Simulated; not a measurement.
# Sb on Ti(0001), hcp start, 2x2 cell: photoemission fingerprints, part 2 of 4

Aim: how the adsorbate changes the work function, the valence spectrum and the core levels in Sb on Ti(0001), hcp start, 2x2 cell. Spin–orbit coupling is left out of the bands throughout.

DFT, PBE, plane-wave PAW, default files, scalar-relativistic.

So far, work function, lower face (eV): step 2 (the clean face) 4.48.

## 3. Relaxation

System of this step: Ti16Sb. The cell holds 17 atoms: 1 Sb and 16 Ti. Its edges and angles: a = 5.880 Å, b = 5.880 Å, c = 23.725 Å, α = 90.0°, β = 90.0°, γ = 60.0°. It derives from Ti. How the cell was made: adsorbate; added: Sb; site: hcp; coverage 0.25 monolayer; cell: 2x2; on one face. Regions: ad, 1 atom (1 Sb); L1, 4 atoms (4 Ti); L2, 4 atoms (4 Ti); L3, 4 atoms (4 Ti); rest, 4 atoms (4 Ti). Vacuum lies along c.

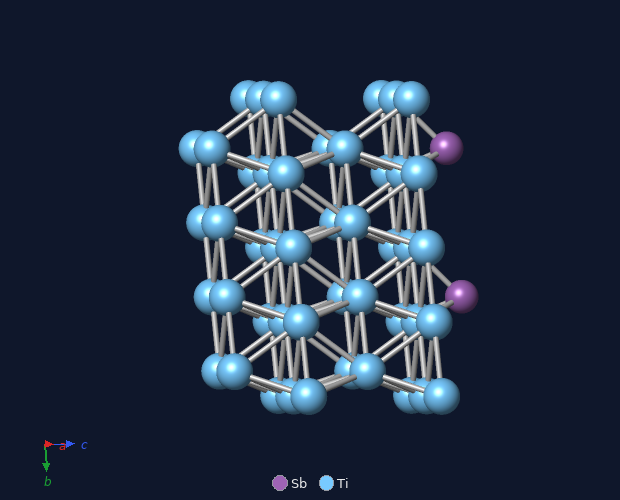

The cell of this step (antimony purple, titanium blue). 1×2×1 cells are drawn. Some periodic images of atoms are drawn too.

The cut or typed positions aren't at rest, and spectra shift with geometry, so the relaxation comes first. 8 atoms are held to stand for the bulk. A dipole correction cancels the field between unlike faces.

The input, input.yaml:

```yaml
crystal:
  lattice:
    - [5.88, 0.0, 0.0]
    - [2.94, 5.0922293743, 0.0]
    - [0.0, 0.0, 23.725]
  atoms:
    - { symbol: Sb, position: [0.335067821, 0.333333333, 0.683877766] }
    - { symbol: Ti, position: [0.0, 0.0, 0.610115911] }
    - { symbol: Ti, position: [0.5, 0.0, 0.610115911] }
    - { symbol: Ti, position: [0.0, 0.5, 0.610115911] }
    - { symbol: Ti, position: [0.5, 0.5, 0.610115911] }
    - { symbol: Ti, position: [0.833333333, 0.333333333, 0.512118019] }
    - { symbol: Ti, position: [0.333333333, 0.333333333, 0.512118019] }
    - { symbol: Ti, position: [0.833333333, 0.833333333, 0.512118019] }
    - { symbol: Ti, position: [0.333333333, 0.833333333, 0.512118019] }
    - { symbol: Ti, position: [0.0, 0.0, 0.414120126] }
    - { symbol: Ti, position: [0.5, 0.0, 0.414120126] }
    - { symbol: Ti, position: [0.0, 0.5, 0.414120126] }
    - { symbol: Ti, position: [0.5, 0.5, 0.414120126] }
    - { symbol: Ti, position: [0.833333333, 0.333333333, 0.316122234] }
    - { symbol: Ti, position: [0.333333333, 0.333333333, 0.316122234] }
    - { symbol: Ti, position: [0.833333333, 0.833333333, 0.316122234] }
    - { symbol: Ti, position: [0.333333333, 0.833333333, 0.316122234] }
kpoints:
  mp_grid: { grid: [6, 6, 1] }
scf:
  occupations: { method: fermi_dirac, width: 0.05 }
  n_extra_bands: 14
hamiltonian:
  xc: pbe
  pseudopotentials: { kind: paw }
output:
  forces: true
  write_potential: true
  volumetric_format: []
efield:
  axis: 3
  dipole_correction: true
relax:
  f_tol: 0.03
  max_steps: 45
  constraints: [{ sites: [9, 10, 11, 12, 13, 14, 15, 16] }]
```

On the command line:

```
$ dft run input.yaml --threads 8 --pin off --max-ram 20480MiB --backend cpu --events-out ev --progress --plain --runs-dir out
```

Numbers of over 12 decimals in the logs are rounded to 6 here.

The program printed:

```text
[...]
Crystal: 17 atoms, lattice volume = 710.381 Å³
Basis set: ecut = 420 eV, 13831 PW (Γ), exchange–correlation on 80×80×320 points (8 copies of the dense FFT grid, shifted against one another)
Bands: 118, of which v1, the nominal top of the filled ones, is band 104 counted from 1 (103 counted from 0)
Symmetry: 1 space group operations
[...]
k-points: 20 of 36 (time reversal used)
[...]
SCF iter   1: F=—  HF=-46472.109077 eV  |F-HF|=—  |Δ(HF+E_count)|=         —  Δρ=6.81e-3  dr2=2.16e0  ethr=1.77e-3  p=-0.075 e·Å  D=-1.92e-2 V/Å  ΔV_dip=0.45 eV  dr2_dipole=2.47e-1  V_vac-E_F(+/−)=4.58/4.14 eV  ⟨swp⟩=9.2  Hψ=10899  notcnv=0
[...]
SCF iter   7: F=-46472.030043 eV  HF=-46472.030045 eV  |F-HF|=1.27e-6  |Δ(HF+E_count)|=   1.41e-5  Δρ=1.89e-5  dr2=5.35e-6  ethr=1.09e-8  p=-0.023 e·Å  D=-5.79e-3 V/Å  ΔV_dip=0.14 eV  dr2_dipole=5.57e-7  V_vac-E_F(+/−)=4.58/4.44 eV  ⟨swp⟩=15.6  Hψ=24322  notcnv=0
SCF 1 converged in 7 iterations: F = -46472.030043 eV  dr2 = 5.35e-6
[...]
relax step   1: F+E_penalty+E_count = -46472.03004330 eV  Δ(F+E_penalty+E_count) = +0.000e0 eV  max|allowed force component| = 6.531e0 eV/Å  Δτ_max = 0.0000 Å  (7 SCF iters, dr2 threshold 2.25e-5 eV, accepted)
[...]
SCF iter   6: F=-46473.240778 eV  HF=-46473.240790 eV  |F-HF|=1.15e-5  |Δ(HF+E_count)|=   3.02e-5  Δρ=3.74e-5  dr2=2.19e-5  ethr=4.83e-8  p=-0.051 e·Å  D=-1.30e-2 V/Å  ΔV_dip=0.31 eV  dr2_dipole=1.32e-6  V_vac-E_F(+/−)=4.75/4.44 eV  ⟨swp⟩=13.9  Hψ=24234  notcnv=0
SCF 2 converged in 6 iterations: F = -46473.240778 eV  dr2 = 2.19e-5
  Residual-converged pass: ⟨swp⟩=1.1  Hψ=2443  notcnv=0  max |occ|·‖R‖ = 7.1e-9 eV (tolerance 1.0e-8 eV)  dr2=2.19e-5  dr2_onsite=5.61e-7  max |Δocc| = 2.5e-11
[...]
relax step   2: F+E_penalty+E_count = -46473.24077838 eV  Δ(F+E_penalty+E_count) = -1.211e0 eV  max|allowed force component| = 1.677e0 eV/Å  Δτ_max = 0.1949 Å  (6 SCF iters, dr2 threshold 1.00e-4 eV, accepted)
[...]
SCF iter   6: F=-46473.429597 eV  HF=-46473.429612 eV  |F-HF|=1.53e-5  |Δ(HF+E_count)|=   3.68e-5  Δρ=4.65e-5  dr2=2.57e-5  ethr=4.83e-8  p=-0.047 e·Å  D=-1.19e-2 V/Å  ΔV_dip=0.28 eV  dr2_dipole=1.89e-6  V_vac-E_F(+/−)=4.73/4.45 eV  ⟨swp⟩=14.3  Hψ=24364  notcnv=0
SCF 3 converged in 6 iterations: F = -46473.429597 eV  dr2 = 2.57e-5
[...]
relax step   3: F+E_penalty+E_count = -46473.42959684 eV  Δ(F+E_penalty+E_count) = -1.888e-1 eV  max|allowed force component| = 2.230e-1 eV/Å  Δτ_max = 0.1947 Å  (6 SCF iters, dr2 threshold 1.00e-4 eV, accepted)
[...]
relax step   4: F+E_penalty+E_count = -46473.44147742 eV  Δ(F+E_penalty+E_count) = -1.188e-2 eV  max|allowed force component| = 6.779e-2 eV/Å  Δτ_max = 0.0843 Å  (6 SCF iters, dr2 threshold 3.11e-6 eV, accepted)
SCF iter   1: F=—  HF=-46473.444727 eV  |F-HF|=—  |Δ(HF+E_count)|=         —  Δρ=1.19e-3  dr2=9.16e-2  ethr=3.65e-4  p=-0.045 e·Å  D=-1.16e-2 V/Å  ΔV_dip=0.27 eV  dr2_dipole=7.80e-3  V_vac-E_F(+/−)=4.73/4.45 eV  ⟨swp⟩=2.0  Hψ=3366  notcnv=0
[...]
SCF iter   7: F=-46473.442835 eV  HF=-46473.442835 eV  |F-HF|=1.11e-9  |Δ(HF+E_count)|=   1.26e-7  Δρ=1.27e-6  dr2=2.31e-8  ethr=4.83e-11  p=-0.044 e·Å  D=-1.13e-2 V/Å  ΔV_dip=0.27 eV  dr2_dipole=1.83e-9  V_vac-E_F(+/−)=4.71/4.45 eV  ⟨swp⟩=12.9  Hψ=18169  notcnv=0
SCF 5 converged in 7 iterations: F = -46473.442835 eV  dr2 = 2.31e-8
relax step   5: F+E_penalty+E_count = -46473.44283476 eV  Δ(F+E_penalty+E_count) = -1.357e-3 eV  max|allowed force component| = 1.535e-2 eV/Å  Δτ_max = 0.0129 Å  (7 SCF iters, accepted)
NSCF: frozen V_eff on 20 k-points
[...]
SCF converged after 7 iterations
Free energy (F): -46473.442835 eV
[...]
Internal energy: -46473.205469 eV  (E = F + TS)
E sigma→0 (E₀):  -46473.324152 eV
Entropy (-TS):   -0.237366 eV (-13.963 meV/atom)
Fermi energy:    3.161045 eV
Dipole field:    D = -0.011313 V/Å  (p = -0.044412 e·Å, saw-weighted, corrected)
Work function:   Φ+ = 4.7150 eV   Φ− = 4.4465 eV
[...]
--- Forces (eV/Å), atoms counted from 1 ---
  atom   1  Sb    -0.00240858    -0.00000535    -0.01534976
  atom   2  Ti     0.00017800    -0.00003735     0.00168249
  atom   3  Ti     0.00050841     0.01425610     0.00066192
  atom   4  Ti     0.01305597    -0.00719360     0.00114731
  atom   5  Ti    -0.01169770    -0.00699573     0.00013779
  atom   6  Ti    -0.00035055    -0.00495300     0.00120068
  atom   7  Ti     0.00044781     0.00001159    -0.00009156
  atom   8  Ti     0.00443665     0.00273645     0.00098343
  atom   9  Ti    -0.00420212     0.00219564     0.00156496
  atom  10  Ti    -0.00073344    -0.00000565    -0.33006162
  atom  11  Ti     0.00036904    -0.08469451    -0.63377617
  atom  12  Ti    -0.07322885     0.04248890    -0.63308740
  atom  13  Ti     0.07347080     0.04220258    -0.63442313
  atom  14  Ti    -0.00036347     0.03458978     0.55625051
  atom  15  Ti     0.00037296    -0.00000029     0.57080227
  atom  16  Ti    -0.02988269    -0.01704458     0.55633722
  atom  17  Ti     0.03002838    -0.01754841     0.55615047
  max |Σ_I F_I| component: 1.29e-4 eV/Å
--- Band table (eV; the first three rows and the last of 20) ---
  k-point 0: bands = [... 100 lower, 3.3570, 3.3576, 3.4489, 3.5824, 3.7027, 3.7809, 3.7816, 3.8350, ... 10 higher]
  k-point 1: bands = [... 100 lower, 3.3147, 3.3182, 3.3443, 3.4350, 3.5097, 3.6043, 3.6799, 3.7087, ... 10 higher]
  k-point 2: bands = [... 100 lower, 3.0386, 3.1316, 3.1372, 3.1808, 3.2513, 3.3292, 3.3630, 3.3974, ... 10 higher]
  k-point 19: bands = [... 100 lower, 2.8211, 2.8512, 2.8739, 3.0055, 3.0998, 3.1364, 3.2153, 3.2512, ... 10 higher]
--- Relaxed structure (5 steps of the walk, 5 accepted, 0 SCFs on fresh bases) ---
  F+E_penalty+E_count = -46473.44283476 eV   max|allowed force component| = 1.535e-2 eV/Å
  atoms:
    - { symbol: Sb, position: [0.334126, 0.333330, 0.700266] }
    - { symbol: Ti, position: [6.005653516725226e-6, -4.3355015291625167e-7, 0.614688] }
    - { symbol: Ti, position: [0.497726, 0.00449624, 0.606543] }
    - { symbol: Ti, position: [0.0046118, 0.497679, 0.606586] }
    - { symbol: Ti, position: [0.497796, 0.497819, 0.606500] }
    - { symbol: Ti, position: [0.837989, 0.324196, 0.516077] }
    - { symbol: Ti, position: [0.333292, 0.333333, 0.512054] }
    - { symbol: Ti, position: [0.837927, 0.837839, 0.516100] }
    - { symbol: Ti, position: [0.324162, 0.837962, 0.516055] }
    - { symbol: Ti, position: [0.0, 0.0, 0.414120126] }
    - { symbol: Ti, position: [0.5, 0.0, 0.414120126] }
    - { symbol: Ti, position: [-5.551115123125783e-17, 0.500000, 0.414120126] }
    - { symbol: Ti, position: [0.500000, 0.500000, 0.414120126] }
    - { symbol: Ti, position: [0.833333333, 0.333333, 0.316122234] }
    - { symbol: Ti, position: [0.333333333, 0.333333, 0.316122234] }
    - { symbol: Ti, position: [0.833333, 0.833333, 0.316122234] }
    - { symbol: Ti, position: [0.333333, 0.833333, 0.316122234] }
```

Wall time 2.2 min (8 threads of Arm Neoverse V1, shared host); peak memory 3.5 GiB.

The steps of the relaxation:

| step | energy less that of the first step (eV) | largest force component (eV/Å) |
| --- | --- | --- |
| 1 | 0.0000 | 6.5308 |
| 2 | -1.2107 | 1.6768 |
| 3 | -1.3996 | 0.2230 |
| 4 | -1.4114 | 0.0678 |
| 5 | -1.4128 | 0.0154 |

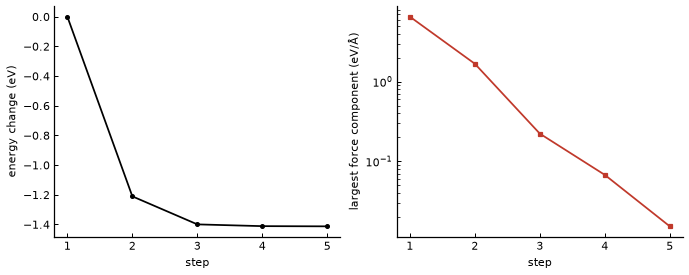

Energy and largest force along the relaxation.

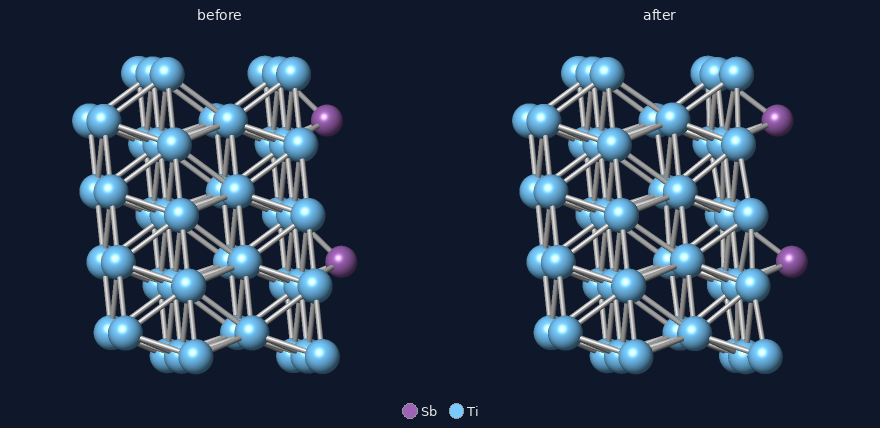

Before and after, at one scale.

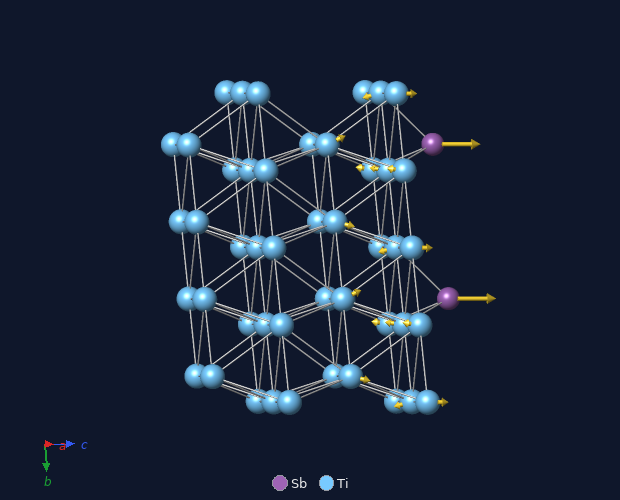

Displacements in the relaxation, exaggerated; the longest in the cell stands for 0.39 Å. 1×2×1 cells are drawn. Some periodic images of atoms are drawn too.

The atoms that moved most (Å):

| atom | dx | dy | dz | length |
| --- | --- | --- | --- | --- |
| Sb1 | -0.006 | 0.000 | 0.389 | 0.389 |
| Ti2 | 0.000 | 0.000 | 0.108 | 0.108 |
| Ti8 | 0.040 | 0.023 | 0.094 | 0.105 |
| Ti6 | 0.001 | -0.047 | 0.094 | 0.105 |
| Ti9 | -0.040 | 0.024 | 0.093 | 0.104 |
| Ti5 | -0.019 | -0.011 | -0.086 | 0.089 |
| Ti3 | 0.000 | 0.023 | -0.085 | 0.088 |
| Ti4 | 0.020 | -0.012 | -0.084 | 0.087 |

This step gave:

```yaml
free_energy: -46473.4428 eV
energy_at_zero_smearing: -46473.3242 eV
smearing_term_ts: 0.2374 eV
fermi_energy: 3.161 eV
symmetry_operations: 1
work_function_upper_face: 4.715 eV
work_function_lower_face: 4.447 eV
```

The relaxation ends 83 meV an atom lower, with a largest force component of 0.015 eV/Å on the free atoms. Between step 2 and this run (17 atoms) the value for the work function, lower face moves from 4.48 eV to 4.45 eV.

(Part 2 of 4 ends here.)

[Logs are printed without paths, hosts, clocks, repeated set-up lines and the standing remarks that a program may print on its own settings, such as how far it seeks lower states.]

[Hosts, paths, dates, database ids (printed as entryN), source tags and the programs' standing remarks are cut or masked in the printed files.]

[Maps of the electrostatic potential energy from the program leave out the sawtooth potential of an applied field or a dipole correction, so their vacuum need not be flat; work functions include it.]
